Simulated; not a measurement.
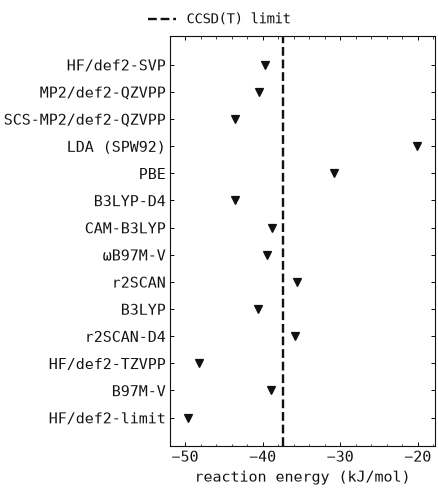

Electronic reaction energy of CH₆BSb ([BH2][SbH][CH3]) + H₂S (S) → CH₅SSb ([CH3][SbH][SH]) + BH₃ (B) (SMILES in brackets) at several levels (functionals in def2-TZVPP unless a basis is named), isolated molecules at PBE0-D4 triple-zeta geometries, minima by their frequencies, no zero-point or thermal terms. The line is frozen-core CCSD(T) at the basis limit (MP2 extrapolated from triple and quadruple zeta, plus CCSD(T) less MP2 in a smaller set). No dispersion term is added to PBE, CAM-B3LYP, r2SCAN and B3LYP. The distance of HF/def2-SVP, MP2/def2-QZVPP and SCS-MP2/def2-QZVPP to the limit includes basis error. Core potentials past Kr. The limit lies 6.5 kJ/mol from CCSD(T)/def2-TZVPP, so the line itself is uncertain by a part of that.

Question: What do zero-point energy and temperature add?

Answer: Zero-point change 0.8 kJ/mol; at 298.15 K and 1 bar the CCSD(T) limit plus thermal terms gives an enthalpy of reaction of −36.6 and a free energy of −33.2 kJ/mol (harmonic PBE0-D4 modes, ideal gas).

Question: What range do the values span, the line included?

Answer: From −49.6 kJ/mol (HF/def2-limit) to −20.1 kJ/mol (LDA (SPW92)).

Known limits of this run: outer-core shells are correlated without core-valence functions, which makes the correlated values less sure; spin-orbit coupling is left out, and with Sb it can shift these values.
